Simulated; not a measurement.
# Simulated STM of 1T-NiI2, 3 layers, AA, part 4 of 4

What would an STM show on 1T-NiI2, 3 layers, AA at several biases?

Plane-wave DFT, PBE-D4, built-in PAW (the session's first sound run).

So far, decay constant at +2 V (Å⁻¹): step 3 (images and spectra, PBE D4) 1.23; step 4 (another functional: hamiltonian.xc = "r2scan") 1.23; step 5 (another functional: hamiltonian.xc = "rpbe") 1.21.

## Step 7: A changed input

This step: plane-wave DFT, PBE-D4, built-in PAW; Tersoff-Hamann images, but for the change named below.

Another changed input: it repeats the earlier run that gave the images with hamiltonian.xc from pbe to r2scan and scf.eigensolver.kind to davidson; its output block differs too.

input.yaml

```yaml
crystal:
  lattice:
    - [3.9046765168, 0.0, 0.0]
    - [-1.9523382584, 3.3815490571, 0.0]
    - [0.0, 0.0, 32.5382235525]
  atoms:
    - { symbol: I, position: [0.6666666667, 0.3333333333, 0.2612312251], spin: 0.22 }
    - { symbol: Ni, position: [0.0, 0.0, 0.3076835635], spin: 1.23 }
    - { symbol: I, position: [0.3333333333, 0.6666666667, 0.3539161678], spin: 0.21 }
    - { symbol: I, position: [0.6666666667, 0.3333333333, 0.4538786545], spin: -0.2 }
    - { symbol: Ni, position: [0.0, 0.0, 0.5], spin: -1.2 }
    - { symbol: I, position: [0.3333333333, 0.6666666667, 0.5461213455], spin: -0.2 }
    - { symbol: I, position: [0.6666666667, 0.3333333333, 0.6460838322], spin: 0.21 }
    - { symbol: Ni, position: [0.0, 0.0, 0.6923164365], spin: 1.23 }
    - { symbol: I, position: [0.3333333333, 0.6666666667, 0.7387687749], spin: 0.22 }
magnetization:
  spin_polarized: true
kpoints:
  mp_grid: { grid: [18, 18, 1] }
hamiltonian:
  xc: r2scan
  dispersion: d4
scf:
  occupations: { method: fermi_dirac, width: 0.05 }
  convergence: { dr2_threshold: 1.0e-09 }
  n_extra_bands: 16
  eigensolver: { kind: davidson }
efield:
  axis: 3
  dipole_correction: true
  ramp_position: 0.97
  ramp_width: 0.06
output:
  band_densities: [{ e_range: [-2.0, 0] }, { e_range: [0, 2.0] }]
  write_potential: true
  write_density: true
  volumetric_format: npy
```

Run with:

```bash
$ dft run input.yaml --threads 4 --pin off --max-ram 12288MiB --backend cpu --events-out ev --progress --plain --runs-dir out
```

Numbers of over 12 decimals in the logs are rounded to 6 here.

What it wrote:

```text
[...]
Crystal: 9 atoms, lattice volume = 429.630 Å³
Basis set: ecut = 500 eV, 10853 PW (Γ), exchange–correlation on 120×120×960 points (64 copies of the dense FFT grid, shifted against one another)
Bands: 94, of which v1, the nominal top of the filled ones, is band 78 counted from 1 (77 counted from 0)
Symmetry: 6 space group operations
k-points: 37 of 324 (time reversal used)
[...]
Starting moments: Σ|m| = 4.92 μB on 9 of 9 sites
[...]
SCF iter   1: F=—  HF=-62702.937805 eV  |F-HF|=—  |Δ(HF+E_count)|=         —  Δρ=2.81e-2 (↑2.81e-2 ↓2.78e-2)  dr2=7.91e0  dr2_τ=1.96e-2  dr2_m=5.57e-1  M=1.946 μB ∫|m|=5.519 μB  β_m=1.00  ethr=3.90e-3  p=0.000 e·Å  D=7.47e-14 V/Å  ΔV_dip=-0.00 eV  dr2_dipole=1.36e-8  V_vac-E_F(+/−)=5.74/5.74 eV  ⟨swp⟩=8.3  Hψ=40205  notcnv=0
[...]
eigensolver tolerance schedule calibrated: the retry pair's looser diagonalisation under-reported the residual by θ = 0.23 (0.16/decade); ethr = c·dr2/N_el runs at the constant in force after the calibration composes with the one it found (an armed cap, an earlier calibration), c = 3.8e-2
[...]
SCF iter   2: F=—  HF=-62703.879715 eV  |F-HF|=—  |Δ(HF+E_count)|=   9.42e-1  Δρ=1.57e-2 (↑1.57e-2 ↓1.37e-2)  dr2=8.09e-1  dr2_τ=1.36e-2  dr2_m=3.60e-1  M=2.000 μB ∫|m|=6.060 μB  β_m=1.00  ethr=1.90e-3  p=-0.000 e·Å  D=-2.52e-6 V/Å  ΔV_dip=0.00 eV  dr2_dipole=1.83e-9  V_vac-E_F(+/−)=5.01/5.01 eV  ⟨swp⟩=6.0  Hψ=19992  notcnv=0  defer=29  κ⁻¹=1.0e0(r=1)
[...]
SCF iter  20: F=-62707.976691 eV  HF=-62707.976691 eV  |F-HF|=2.40e-10  |Δ(HF+E_count)|=  8.37e-10  Δρ=1.71e-7 (↑1.71e-7 ↓1.36e-7)  dr2=3.63e-10  dr2_τ=5.35e-13  dr2_m=2.77e-11  M=2.000 μB ∫|m|=6.250 μB  ethr=4.06e-12 (applied; sched 1.00e-12)  p=0.000 e·Å  D=1.03e-8 V/Å  ΔV_dip=-0.00 eV  dr2_dipole=6.76e-15  V_vac-E_F(+/−)=5.15/5.15 eV  ⟨swp⟩=2.0  Hψ=12728  notcnv=0
SCF 1 converged in 20 iterations: F = -62707.976691 eV  dr2 = 3.63e-10
[...]
the search or the solves at the SCF's close seem to have found levels that the self-consistency loop had missed (the run counts 1). By its estimate they hold under 1e-12 electrons; where the run keeps them, the occupations were computed again with them
[...]
SCF converged after 20 iterations
[...]
Magnetization: 2.0000 μB (79.0000 up, 77.0000 down)
Absolute magnetization: 6.2528 μB (∫|ρ↑−ρ↓|, with the PAW one-centre terms)
[...]
Per-site moments (μB) at R_I (Å): [(0.189452, 1.119596), (1.390301, 1.117956), (0.182694, 1.117956), (-0.180393, 1.117128), (-1.375993, 1.117128), (-0.180393, 1.117128), (0.182694, 1.117956), (1.390301, 1.117956), (0.189452, 1.119596)]
Free energy (F): -62707.976691 eV
[...]
Internal energy: -62707.976688 eV  (E = F + TS)
E sigma→0 (E₀):  -62707.976690 eV
Entropy (-TS):   -0.000003 eV (-0.000 meV/atom)
Fermi energy:    3.085905 eV
Dipole field:    D = -0.000000 V/Å  (p = -0.000000 e·Å, saw-weighted, corrected)
Work function:   Φ+ = 5.1488 eV   Φ− = 5.1488 eV
[...]
--- Band table (eV; the first three rows and the last of 74) ---
  k-point 0 ↑: bands = [... 74 lower, 2.0647, 2.5303, 2.5303, 2.5397, 2.5397, 4.3039, 4.3039, 7.2774, ... 12 higher]
  k-point 1 ↑: bands = [... 74 lower, 2.0993, 2.4040, 2.4090, 2.5170, 2.5275, 4.2017, 4.2923, 7.4172, ... 12 higher]
  k-point 2 ↑: bands = [... 74 lower, 1.9357, 2.0562, 2.2433, 2.4817, 2.4946, 3.9955, 4.2636, 7.7016, ... 12 higher]
  k-point 36 ↓: bands = [... 74 lower, 1.1269, 1.7156, 1.7156, 3.8329, 3.8329, 3.8867, 3.8867, 6.4195, ... 12 higher]
--- Band densities, each state counted as filled ---
  window                                       electrons  max residual (eV)  cut levels
  e_range: [-2, 0]                   6.842593 + 6.234568             9.8e-6           0
  e_range: [0, 2]                    2.000000 + 4.000000             4.5e-4           0
```

Wall time 7.5 min (4 threads of Arm Neoverse V2, shared host); peak memory 4.1 GiB; 30 min of CPU time.

Numbers from this step:

| Property | Result |
| --- | --- |
| total moment | 2.000 μB |
| dipole along the normal | -1.55e-7 e·Å |
| decay constant at -2 V | 1.419 Å⁻¹ |
| decay constant at +2 V | 1.232 Å⁻¹ |

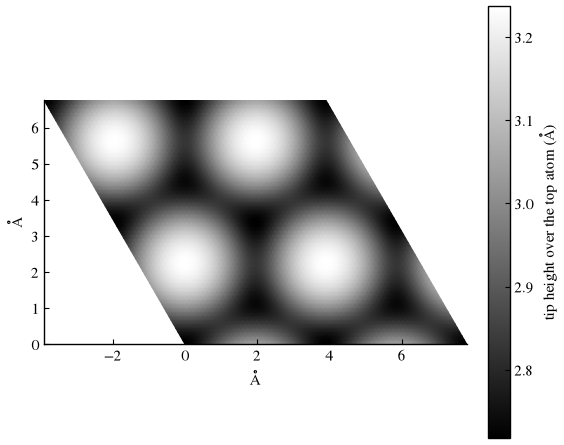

Tip height over the top atom over a1 and a2. Constant current at the density 1.764e-04 e/Å^3, sample bias -2 V. The cell is repeated, with its origin at the lower left corner.

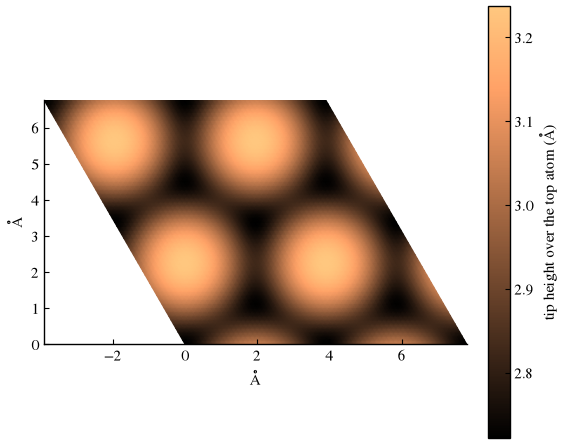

Tip height over the top atom over a1 and a2. Constant current at the density 1.936e-04 e/Å^3, sample bias -2 V, tip polarisation 0.4 along the up spin. The cell is repeated, with its origin at the lower left corner.

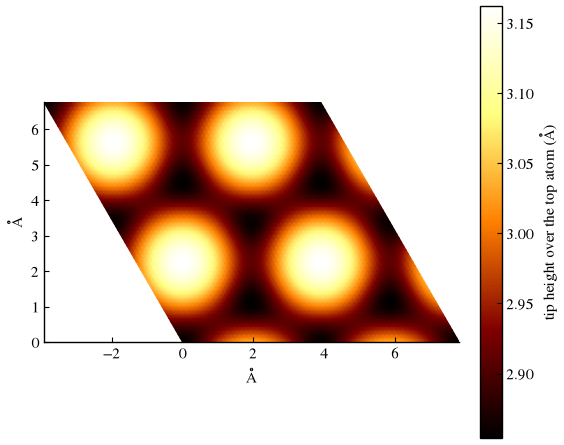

Tip height over the top atom over a1 and a2. Constant current at the density 7.154e-05 e/Å^3, sample bias +2 V. The cell is repeated, with its origin at the lower left corner.

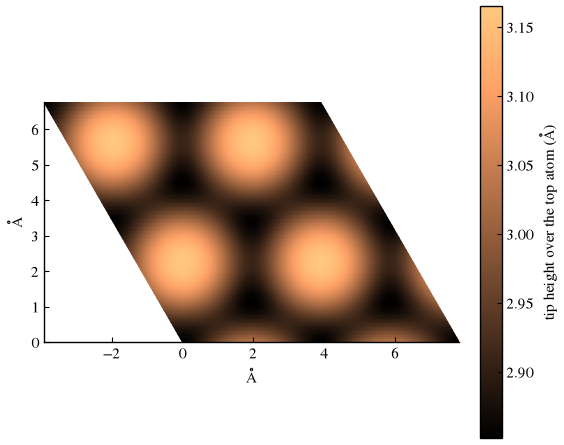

Tip height over the top atom over a1 and a2. Constant current at the density 4.423e-05 e/Å^3, sample bias +2 V, tip polarisation 0.4 along the up spin. The cell is repeated, with its origin at the lower left corner.

```tsv
quantity	this run	earlier run	difference
total moment (μB)	2.000	1.994	0.0060
decay constant at -2 V (Å⁻¹)	1.419	1.340	0.079
corrugation at -2 V, setpoint from 3 Å (Å)	0.5213	0.5258	-0.0045
corrugation at -2 V, setpoint from 3 Å, polarised tip (Å)	0.5175	0.5134	0.0041
decay constant at +2 V (Å⁻¹)	1.232	1.227	0.0049
corrugation at +2 V, setpoint from 3 Å (Å)	0.3100	0.3997	-0.090
```

What moves beyond 0.01 in its unit (for the dipole 0.5 % and 5e-5 e·Å, for corrugations under 0.1 Å a tenth of their size): corrugation at +2 V, setpoint from 3 Å (-0.0897 Å) and decay constant at -2 V (+0.0789 Å⁻¹).

## Step 8: Summary of results

```yaml
filled_states_sample_bias_minus_1p2_v_setpoint_the_mean_density_at_3_a: corrugation 0.50 Å, highest over I
filled_states_sample_bias_minus_1p2_v_setpoint_the_mean_density_at_4p5_a: corrugation 0.22 Å, highest over I
filled_states_sample_bias_minus_2_v_setpoint_the_mean_density_at_3_a: corrugation 0.53 Å, highest over I
filled_states_sample_bias_minus_2_v_setpoint_the_mean_density_at_4p5_a: corrugation 0.19 Å, highest over I
filled_states_sample_bias_minus_2p8_v_setpoint_the_mean_density_at_3_a: corrugation 0.60 Å, highest over I
filled_states_sample_bias_minus_2p8_v_setpoint_the_mean_density_at_4p5_a: corrugation 0.22 Å, highest over I
empty_states_sample_bias_plus_1p2_v_setpoint_the_mean_density_at_3_a: corrugation 0.40 Å, highest over I
empty_states_sample_bias_plus_1p2_v_setpoint_the_mean_density_at_4p5_a: corrugation 0.19 Å, highest over I
empty_states_sample_bias_plus_2_v_setpoint_the_mean_density_at_3_a: corrugation 0.40 Å, highest over I
empty_states_sample_bias_plus_2_v_setpoint_the_mean_density_at_4p5_a: corrugation 0.19 Å, highest over I
empty_states_sample_bias_plus_2p8_v_setpoint_the_mean_density_at_3_a: corrugation 0.36 Å, highest over I
empty_states_sample_bias_plus_2p8_v_setpoint_the_mean_density_at_4p5_a: corrugation 0.12 Å, highest over I
```

What this shows: The bright spots lie over I in the filled states and over I in the empty states, with corrugations from 0.12 to 0.60 Å. Between 3 and 5 Å the density falls as exp(−2κz) with κ from 1.22 to 1.37 Å⁻¹, so the current drops by a factor of 11 to 15 per ångström. A spin-polarised tip changes the corrugation; over all biases run the largest change is from 0.50 to 0.53 Å. Biases count from the Fermi level of the run, which lies in the gap, so windows that don't reach a band edge give no image. The Tersoff-Hamann model takes an s-wave tip and leaves out forces between tip and sample. The magnetic order is the one reached from the typed start; other orders were not compared. Spin-orbit coupling is left out, which matters for the bands of elements this heavy.

[Logs are printed without paths, hosts, clocks, repeated set-up lines and the standing remarks that a program may print on its own settings, such as how far it seeks lower states.]

[Hosts, paths, dates, database ids (printed as entryN), source tags and the programs' standing remarks are cut or masked in the printed files.]
